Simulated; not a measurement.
## Te on Al(100): change of the work function

Wanted: Δφ(θ) for Te/Al(100), starting from the hollow site.

Method: plane-wave DFT, PBE, built-in PAW.

## (1) The structure

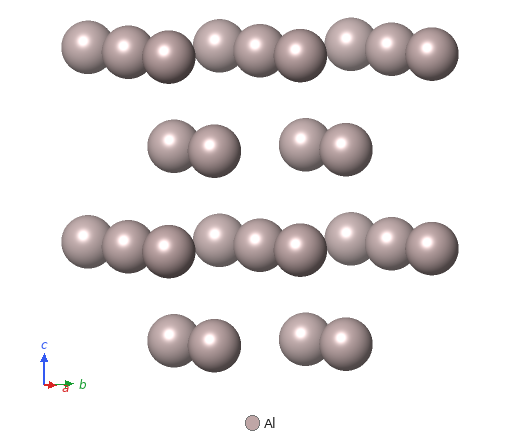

The cell as given, from the side, with the c axis up (aluminium light grey). 2×2×1 cells are drawn. Some periodic images of atoms are drawn too.

The cell holds 4 atoms: 4 Al. Its edges and angles: a = 2.864 Å, b = 2.864 Å, c = 24.075 Å, α = 90.0°, β = 90.0°, γ = 90.0°. Vacuum lies along c.

## (2) The clean slab

The bare slab comes first, as the zero from which every change is counted. The two lowest layers are held at bulk places and the upper ones relax. The dipole correction removes the false field that a one-sided slab makes across the periodic vacuum, so each face gets a flat vacuum level of its own.

input.yaml reads:

```yaml
crystal:
  lattice:
    - [2.8637824638, 0.0, 0.0]
    - [0.0, 2.8637824638, 0.0]
    - [0.0, 0.0, 24.075]
  atoms:
    - { symbol: Al, position: [0.5, 0.5, 0.3738317757] }
    - { symbol: Al, position: [0.0, 0.0, 0.4579439252] }
    - { symbol: Al, position: [0.5, 0.5, 0.5420560748] }
    - { symbol: Al, position: [0.0, 0.0, 0.6261682243] }
kpoints:
  mp_grid: { grid: [10, 10, 1] }
hamiltonian:
  xc: pbe
scf:
  occupations: { method: fermi_dirac, width: 0.1 }
  convergence: { dr2_threshold: 1.0e-08 }
efield:
  axis: 3
  dipole_correction: true
  ramp_position: 0.97
  ramp_width: 0.06
relax:
  f_tol: 0.02
  max_steps: 60
  constraints: [{ sites: [0, 1] }]
output:
  write_potential: true
  write_density: true
  volumetric_format: npy
```

Command:

```bash
$ dft run input.yaml --threads 4 --pin off --max-ram 6144MiB --backend cpu --events-out ev --progress --plain --runs-dir out
```

Numbers of over 12 decimals in the logs are rounded to 6 here.

The program printed:

```text
Engine: dft, aarch64-unknown-linux-gnu
Pseudopotentials: kind: paw
Pseudopotential: Al, paw, valence charge 3, recommended cutoff 420 eV (normal), Al.paw
Functional definition: PBE
  parameter kappa = 0.804
  parameter beta = 0.066725
  exchange = pbe_x(kappa = kappa, mu = beta*pi^2/3)
  correlation = pbe_c(beta = beta)
Crystal: 4 atoms, lattice volume = 197.445 Å³
Basis set: ecut = 420 eV, 3877 PW (Γ), exchange–correlation on 40×40×324 points (8 copies of the dense FFT grid, shifted against one another)
Bands: 10, of which v1, the nominal top of the filled ones, is band 6 counted from 1 (5 counted from 0)
Symmetry: 8 space group operations
k-points: 21 of 100
Non-local potential: Al, projectors of the file, l = 0: 2, l = 1: 2, l = 2: 1
PAW form: soft (Blöchl's): semilocal exchange-correlation on the pseudo side does not see the compensation charge
PAW one-centre angular grid: Al, 110 points (default); XC on 64 Gauss nodes
Initial density: superposition of atomic densities (neutral atoms: chi_scale 0, normalization atom), corrected by the library's trained network
Initial wavefunctions: pseudopotential atomic-orbital guess
Functional: x = pbe(κ = 0.804, μ = 0.219515), c = pbe(β = 0.066725)
SCF iter   1: F=—  HF=-2149.024311 eV  |F-HF|=—  |Δ(HF+E_count)|=         —  Δρ=1.17e-3  dr2=6.88e-3  ethr=1.77e-3  p=0.000 e·Å  D=4.85e-14 V/Å  ΔV_dip=-0.00 eV  dr2_dipole=2.43e-11  V_vac-E_F(+/−)=4.18/4.18 eV  ⟨swp⟩=8.0  Hψ=1869  notcnv=0
efield: sawtooth ramp at fractional position 0.9700 (set: `efield.ramp_position`, or a place that a band, a saddle search or an elastic batch's reference lends), width 0.0600; the density the first Hamiltonian is built on has a dipole p = 0.000 e·Å; the dipole correction subtracts the counter field D = 4.85e-14 V/Å, which shifts the + side's vacuum level by -0.00 eV against the − side's; the planar-averaged density in the ramp window peaks in size at 7.4e-6 e/Å³
preconditioner: auto → LDOS  [metal: Δε(μ)=0.082 eV  Ē_g=6.208 eV  σ=0.100 eV  W_gap=0.20  n_scr=12 (ndim 8)  ℏωp=9.2 eV  f_vac=0.539  D(μ)=2.20/eV (n_scr^D=10)  β→1.0]
SCF iter   2: F=—  HF=-2149.023751 eV  |F-HF|=—  |Δ(HF+E_count)|=   5.60e-4  Δρ=3.01e-4  dr2=2.23e-4  ethr=5.73e-5  p=0.000 e·Å  D=1.54e-5 V/Å  ΔV_dip=-0.00 eV  dr2_dipole=4.75e-10  V_vac-E_F(+/−)=4.35/4.35 eV  ⟨swp⟩=2.4  Hψ=510  notcnv=0
SCF iter   3: F=—  HF=-2149.023943 eV  |F-HF|=—  |Δ(HF+E_count)|=   1.92e-4  Δρ=9.38e-5  dr2=6.22e-5  ethr=1.86e-6  p=0.000 e·Å  D=9.19e-7 V/Å  ΔV_dip=-0.00 eV  dr2_dipole=3.26e-13  V_vac-E_F(+/−)=4.35/4.35 eV  ⟨swp⟩=2.4  Hψ=387  notcnv=0
SCF iter   4: F=—  HF=-2149.024117 eV  |F-HF|=—  |Δ(HF+E_count)|=   1.74e-4  Δρ=2.94e-5  dr2=1.97e-6  ethr=5.18e-7  p=0.000 e·Å  D=1.50e-6 V/Å  ΔV_dip=-0.00 eV  dr2_dipole=3.18e-11  V_vac-E_F(+/−)=4.35/4.35 eV  ⟨swp⟩=2.6  Hψ=340  notcnv=0
SCF iter   5: F=—  HF=-2149.024120 eV  |F-HF|=—  |Δ(HF+E_count)|=   3.05e-6  Δρ=4.03e-6  dr2=7.98e-8  ethr=1.64e-8  p=0.000 e·Å  D=4.47e-7 V/Å  ΔV_dip=-0.00 eV  dr2_dipole=2.51e-12  V_vac-E_F(+/−)=4.35/4.35 eV  ⟨swp⟩=2.5  Hψ=386  notcnv=0
SCF iter   6: F=-2149.024120 eV  HF=-2149.024120 eV  |F-HF|=6.95e-9  |Δ(HF+E_count)|=   8.29e-8  Δρ=5.83e-7  dr2=2.90e-9  ethr=8.33e-11  p=-0.000 e·Å  D=-4.55e-8 V/Å  ΔV_dip=0.00 eV  dr2_dipole=1.88e-13  V_vac-E_F(+/−)=4.34/4.34 eV  ⟨swp⟩=10.0  Hψ=1476  notcnv=0
SCF 1 converged in 6 iterations: F = -2149.024120 eV  dr2 = 2.90e-9
  greatest PAW one-centre occupation: 0.476 electrons in one spin orbital (limit 2), on the Al atom at site 3 (counted from 0), in its partial waves of l = 0
relax step   1: F+E_penalty+E_count = -2149.02412048 eV  Δ(F+E_penalty+E_count) = +0.000e0 eV  max|allowed force component| = 1.720e-1 eV/Å  Δτ_max = 0.0000 Å  (6 SCF iters, accepted)
Initial density: handed on by an earlier stage of this run
Initial wavefunctions: those handed on with the density
iter 1 solved again at ethr=9.27e-4 eV; its pass at ethr=3.10e-3 eV (dr2=1.11e-1 eV) is discarded
SCF iter   1: F=—  HF=-2149.049538 eV  |F-HF|=—  |Δ(HF+E_count)|=         —  Δρ=2.50e-3  dr2=1.04e-1  ethr=9.27e-4  p=-0.000 e·Å  D=-5.35e-8 V/Å  ΔV_dip=0.00 eV  dr2_dipole=1.41e-2  V_vac-E_F(+/−)=4.34/4.34 eV  ⟨swp⟩=1.3  Hψ=1606  notcnv=0
efield: sawtooth ramp at fractional position 0.9700 (set: `efield.ramp_position`, or a place that a band, a saddle search or an elastic batch's reference lends), width 0.0600; the density the first Hamiltonian is built on has a dipole p = -0.000 e·Å; the dipole correction subtracts the counter field D = -5.35e-8 V/Å, which shifts the + side's vacuum level by +0.00 eV against the − side's; the planar-averaged density in the ramp window peaks in size at 1.1e-7 e/Å³
preconditioner: auto → LDOS  [metal: Δε(μ)=0.106 eV  Ē_g=6.100 eV  σ=0.100 eV  W_gap=0.25  n_scr=12 (ndim 8)  ℏωp=9.2 eV  f_vac=0.527  D(μ)=2.23/eV (n_scr^D=10)  β→1.0]
SCF iter   2: F=—  HF=-2149.038887 eV  |F-HF|=—  |Δ(HF+E_count)|=   1.07e-2  Δρ=7.61e-4  dr2=1.54e-2  ethr=8.68e-4  p=0.001 e·Å  D=5.53e-4 V/Å  ΔV_dip=-0.01 eV  dr2_dipole=4.23e-3  V_vac-E_F(+/−)=4.33/4.34 eV  ⟨swp⟩=1.9  Hψ=258  notcnv=0
SCF iter   3: F=—  HF=-2149.038249 eV  |F-HF|=—  |Δ(HF+E_count)|=   6.38e-4  Δρ=2.45e-4  dr2=3.33e-4  ethr=1.28e-4  p=0.001 e·Å  D=9.29e-4 V/Å  ΔV_dip=-0.02 eV  dr2_dipole=3.91e-5  V_vac-E_F(+/−)=4.31/4.33 eV  ⟨swp⟩=1.9  Hψ=298  notcnv=0
SCF iter   4: F=—  HF=-2149.038312 eV  |F-HF|=—  |Δ(HF+E_count)|=   6.32e-5  Δρ=5.07e-5  dr2=4.31e-5  ethr=2.78e-6  p=0.001 e·Å  D=7.18e-4 V/Å  ΔV_dip=-0.02 eV  dr2_dipole=1.95e-6  V_vac-E_F(+/−)=4.31/4.32 eV  ⟨swp⟩=2.3  Hψ=358  notcnv=0
SCF iter   5: F=—  HF=-2149.038507 eV  |F-HF|=—  |Δ(HF+E_count)|=   1.95e-4  Δρ=1.29e-5  dr2=3.67e-6  ethr=3.59e-7  p=0.001 e·Å  D=8.74e-4 V/Å  ΔV_dip=-0.02 eV  dr2_dipole=7.27e-7  V_vac-E_F(+/−)=4.30/4.33 eV  ⟨swp⟩=2.0  Hψ=299  notcnv=0
SCF iter   6: F=—  HF=-2149.038507 eV  |F-HF|=—  |Δ(HF+E_count)|=   2.51e-7  Δρ=2.55e-6  dr2=1.16e-7  ethr=3.06e-8  p=0.001 e·Å  D=9.04e-4 V/Å  ΔV_dip=-0.02 eV  dr2_dipole=2.43e-8  V_vac-E_F(+/−)=4.30/4.32 eV  ⟨swp⟩=1.7  Hψ=266  notcnv=0
SCF iter   7: F=-2149.038507 eV  HF=-2149.038507 eV  |F-HF|=3.64e-9  |Δ(HF+E_count)|=   5.33e-8  Δρ=6.84e-7  dr2=2.94e-9  ethr=8.33e-11  p=0.001 e·Å  D=9.18e-4 V/Å  ΔV_dip=-0.02 eV  dr2_dipole=3.58e-11  V_vac-E_F(+/−)=4.30/4.32 eV  ⟨swp⟩=9.9  Hψ=1462  notcnv=0
SCF 2 converged in 7 iterations: F = -2149.038507 eV  dr2 = 2.94e-9
  greatest PAW one-centre occupation: 0.478 electrons in one spin orbital (limit 2), on the Al atom at site 3 (counted from 0), in its partial waves of l = 0
relax step   2: F+E_penalty+E_count = -2149.03850683 eV  Δ(F+E_penalty+E_count) = -1.439e-2 eV  max|allowed force component| = 6.225e-2 eV/Å  Δτ_max = 0.1950 Å  (7 SCF iters, accepted)
SCF iter   1: F=—  HF=-2149.042203 eV  |F-HF|=—  |Δ(HF+E_count)|=         —  Δρ=7.85e-4  dr2=9.68e-3  ethr=9.80e-4  p=0.001 e·Å  D=9.18e-4 V/Å  ΔV_dip=-0.02 eV  dr2_dipole=1.86e-3  V_vac-E_F(+/−)=4.30/4.32 eV  ⟨swp⟩=3.7  Hψ=921  notcnv=0
efield: sawtooth ramp at fractional position 0.9700 (set: `efield.ramp_position`, or a place that a band, a saddle search or an elastic batch's reference lends), width 0.0600; the density the first Hamiltonian is built on has a dipole p = 0.001 e·Å; the dipole correction subtracts the counter field D = 9.18e-4 V/Å, which shifts the + side's vacuum level by -0.02 eV against the − side's; the planar-averaged density in the ramp window peaks in size at 7.4e-8 e/Å³
preconditioner: auto → LDOS  [metal: Δε(μ)=0.147 eV  Ē_g=6.146 eV  σ=0.100 eV  W_gap=0.33  n_scr=12 (ndim 8)  ℏωp=9.2 eV  f_vac=0.533  D(μ)=2.19/eV (n_scr^D=10)  β→1.0]
SCF iter   2: F=—  HF=-2149.040947 eV  |F-HF|=—  |Δ(HF+E_count)|=   1.26e-3  Δρ=2.24e-4  dr2=8.62e-4  ethr=8.07e-5  p=0.001 e·Å  D=8.33e-4 V/Å  ΔV_dip=-0.02 eV  dr2_dipole=1.53e-4  V_vac-E_F(+/−)=4.31/4.33 eV  ⟨swp⟩=2.3  Hψ=465  notcnv=0
SCF iter   3: F=—  HF=-2149.040914 eV  |F-HF|=—  |Δ(HF+E_count)|=   3.35e-5  Δρ=6.24e-5  dr2=2.47e-5  ethr=7.18e-6  p=0.001 e·Å  D=5.61e-4 V/Å  ΔV_dip=-0.01 eV  dr2_dipole=1.77e-6  V_vac-E_F(+/−)=4.31/4.33 eV  ⟨swp⟩=1.9  Hψ=295  notcnv=0
SCF iter   4: F=—  HF=-2149.041097 eV  |F-HF|=—  |Δ(HF+E_count)|=   1.83e-4  Δρ=1.32e-5  dr2=1.63e-6  ethr=2.06e-7  p=0.001 e·Å  D=6.55e-4 V/Å  ΔV_dip=-0.02 eV  dr2_dipole=1.35e-8  V_vac-E_F(+/−)=4.31/4.33 eV  ⟨swp⟩=2.4  Hψ=356  notcnv=0
SCF iter   5: F=—  HF=-2149.041096 eV  |F-HF|=—  |Δ(HF+E_count)|=   1.92e-7  Δρ=3.47e-6  dr2=9.30e-8  ethr=1.36e-8  p=0.001 e·Å  D=6.42e-4 V/Å  ΔV_dip=-0.02 eV  dr2_dipole=6.01e-9  V_vac-E_F(+/−)=4.32/4.33 eV  ⟨swp⟩=2.4  Hψ=331  notcnv=0
SCF iter   6: F=-2149.041096 eV  HF=-2149.041096 eV  |F-HF|=7.27e-9  |Δ(HF+E_count)|=   5.72e-8  Δρ=7.78e-7  dr2=3.10e-9  ethr=8.33e-11  p=0.001 e·Å  D=6.39e-4 V/Å  ΔV_dip=-0.02 eV  dr2_dipole=4.66e-11  V_vac-E_F(+/−)=4.32/4.33 eV  ⟨swp⟩=9.5  Hψ=1429  notcnv=0
SCF 3 converged in 6 iterations: F = -2149.041096 eV  dr2 = 3.10e-9
relax step   3: F+E_penalty+E_count = -2149.04109648 eV  Δ(F+E_penalty+E_count) = -2.590e-3 eV  max|allowed force component| = 1.518e-2 eV/Å  Δτ_max = 0.0640 Å  (6 SCF iters, accepted)
NSCF: frozen V_eff on 21 k-points
the search or the solves at the SCF's close seem to have found levels that the self-consistency loop had missed (the run counts 1). By its estimate they hold under 1e-12 electrons; where the run keeps them, the occupations were computed again with them
WARN: The output density's exchange-correlation potential varies sharply where the density is thin. Do not read a vacuum level from v_tot or v_xc, or from such a field of the output density. On a cell that repeats whose density bears no net charge and no dipole along the vacuum's axis use v_es (v_loc + v_h of the components); under efield.dipole_correction with no amplitude use v_es + v_field, which holds any externa [...]
SCF converged after 6 iterations
Free energy (F): -2149.041096 eV
Harris-Foulkes:  -2149.041096 eV  (|F-HF|=7.27e-9)
Internal energy: -2148.971543 eV  (E = F + TS)
E sigma→0 (E₀):  -2149.006320 eV
Entropy (-TS):   -0.069553 eV (-17.388 meV/atom)
Fermi energy:    -0.159495 eV
Dipole field:    D = 0.000648 V/Å  (p = 0.000708 e·Å, saw-weighted, corrected)
Work function:   Φ+ = 4.3154 eV   Φ− = 4.3310 eV
Levels:          The Fermi level and band energies are counted from a zero that moves with the ramp; work functions are not
--- Per-component energies (eV) ---
  E_band       = -49.959344
  E_kinetic    = 84.921119
  E_local      = -2702.669777  (includes V_loc(G=0)·N_el)
  E_nonlocal   = 41.869472
  E_hartree    = 1325.791526
  E_xc         = -155.529253
  E_vxc        = -111.249436  (∫ρ·V_xc dr)
  E_paw        = -1869.047449  (= ΣΔE_a)
  E_vpaw       = -14.412949  (= ΣTr[D̂ρ^β])
  E_aug_tail   = -0.000008  (compensation charges beyond the density's cutoff)
  E_efield     = 0.000000  (sawtooth field / dipole correction)
  E_vefield    = -0.000410  (∫n·V_field dr)
  E_ewald      = 1125.692828
  E_smearing   = -0.069553  (= −TS)
  E_closure    = -0.000000  (closes the sum)
  Σ components = -2149.041096   (vs F -2149.041096, Δ=0.00e0)
--- Forces (eV/Å), atoms counted from 1 ---
  atom   1  Al    -0.00000000     0.00000000    -0.15943971
  atom   2  Al     0.00000000     0.00000000     0.13715349
  atom   3  Al    -0.00000000     0.00000000     0.01517769
  atom   4  Al    -0.00000000     0.00000000     0.00710666
  max |Σ_I F_I| component: 1.87e-6 eV/Å
--- Band table (eV; the first three rows and the last of 21) ---
  k-point 0: bands = ["-10.6376", "-9.3450", "-7.2131", "-4.4968", "-2.1719", "1.1678", "3.2419", "4.1184", "4.3728", "5.6490"]
  k-point 1: bands = ["-10.4577", "-9.1665", "-7.0365", "-4.3210", "-2.0045", "1.3310", "3.1663", "3.4145", "4.2998", "4.3254"]
  k-point 2: bands = ["-9.9196", "-8.6325", "-6.5080", "-3.7958", "-1.5046", "0.4087", "1.6347", "1.8723", "3.6938", "3.9629"]
  k-point 20: bands = ["-2.4891", "-2.4891", "-1.3042", "-1.3042", "-1.1920", "-1.1471", "0.1437", "0.1840", "0.7076", "0.7076"]
--- Relaxed structure (3 steps of the walk, 3 accepted, 0 SCFs on fresh bases) ---
  F+E_penalty+E_count = -2149.04109648 eV   max|allowed force component| = 1.518e-2 eV/Å
  atoms:
    - { symbol: Al, position: [0.5, 0.5, 0.373832] }
    - { symbol: Al, position: [0.0, 0.0, 0.457944] }
    - { symbol: Al, position: [0.5, 0.5, 0.545374] }
    - { symbol: Al, position: [0, 0.0, 0.631610] }
```

The job ended after 3.2 s (4 threads of Arm Neoverse V2, shared host; peak memory 0.38 GiB; 12 s of CPU time).

The steps of the relaxation:

| step | energy less that of the first step (eV) | largest force component (eV/Å) |
| --- | --- | --- |
| 1 | 0.0000 | 0.1720 |
| 2 | -0.0144 | 0.0623 |
| 3 | -0.0170 | 0.0152 |

The run keeps the 8 symmetry operations that it works with, so distortions that break them were not tested.

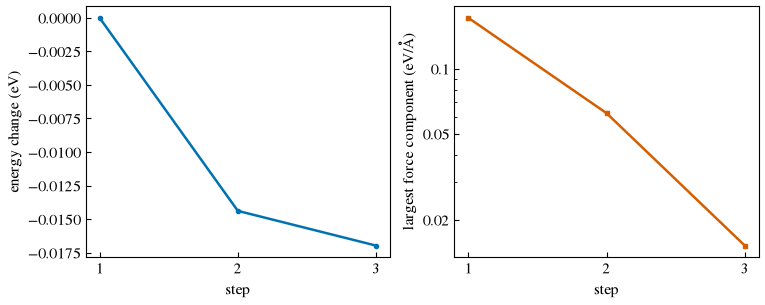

Energy and largest force along the relaxation.

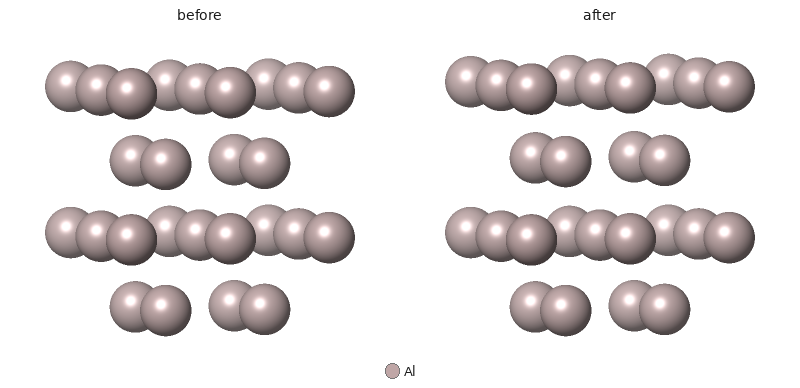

Before and after, at one scale.

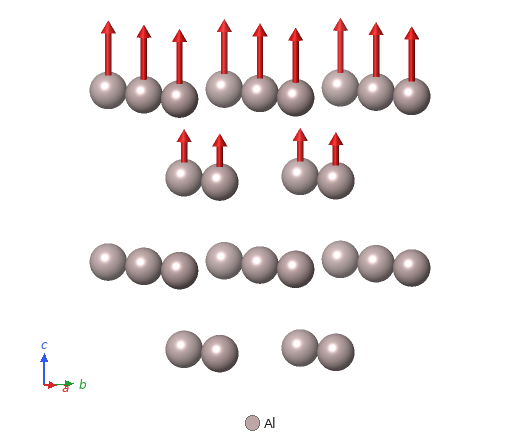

Displacements in the relaxation, exaggerated; the longest in the cell stands for 0.13 Å. 2×2×1 cells are drawn. Some periodic images of atoms are drawn too.

The atoms that moved most (Å):

| atom | dx | dy | dz | length |
| --- | --- | --- | --- | --- |
| Al4 | 0.000 | 0.000 | 0.131 | 0.131 |
| Al3 | 0.000 | 0.000 | 0.080 | 0.080 |

The relaxed structure:

```cif
data_structure
_symmetry_space_group_name_H-M 'P 1'
_symmetry_Int_Tables_number 1
_cell_length_a 2.8638
_cell_length_b 2.8638
_cell_length_c 24.0750
_cell_angle_alpha 90.000
_cell_angle_beta 90.000
_cell_angle_gamma 90.000
_cell_volume 197.45
loop_
_atom_site_label
_atom_site_type_symbol
_atom_site_fract_x
_atom_site_fract_y
_atom_site_fract_z
_atom_site_occupancy
Al1 Al 0.50000 0.50000 0.37383 1
Al2 Al 0.00000 0.00000 0.45794 1
Al3 Al 0.50000 0.50000 0.54537 1
Al4 Al 0.00000 0.00000 0.63161 1
```

Numbers from this step:

```
energy at zero smearing   : -2149.0063 eV
work function, upper face : 4.315 eV
dipole along the normal   : 7.08e-4 e·Å
```

Running mean over 2.025 Å of the planar mean; the ramp of the sawtooth is left out. Table of electron's electrostatic potential energy less the Fermi level by z:

| z (Å) | electron's electrostatic potential energy less the Fermi level (eV) |
| --- | --- |
| 3 | 4.33 |
| 4 | 4.33 |
| 5 | 4.33 |
| 6 | 4.27 |
| 7 | 3.54 |
| 8 | -0.456 |
| 9 | -4.11 |
| 10 | -4.56 |
| 11 | -4.57 |
| 12 | -4.31 |
| 13 | -4.47 |
| 14 | -4.35 |
| 15 | -4.21 |
| 16 | -1.43 |
| 17 | 3.03 |
| 18 | 4.21 |
| 19 | 4.31 |
| 20 | 4.31 |
| 21 | 4.32 |

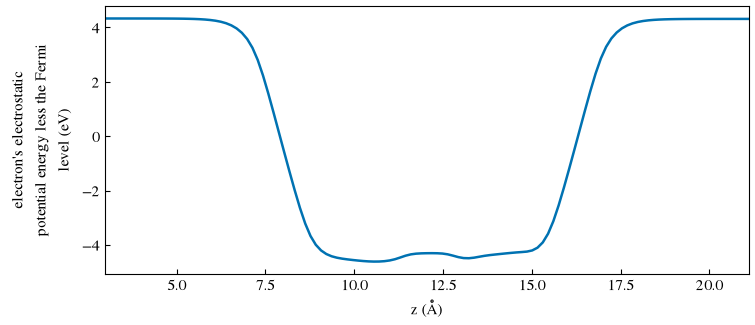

Electron's electrostatic potential energy less the Fermi level, plotted against z.

The relaxation took 3 steps and lowered the energy by 0.017 eV; the largest force on the free atoms ends at 0.015 eV/Å.

The work function of the upper face is 4.32 eV.

(Continued in part 2 of 6.)

[Logs are printed without paths, hosts, clocks, repeated set-up lines and the standing remarks that a program may print on its own settings, such as how far it seeks lower states.]

[Hosts, paths, dates, database ids (printed as entryN), source tags and the programs' standing remarks are cut or masked in the printed files.]

[Maps of the electrostatic potential energy from the program leave out the sawtooth potential of an applied field or a dipole correction, so their vacuum need not be flat; planar profiles and work functions include it.]
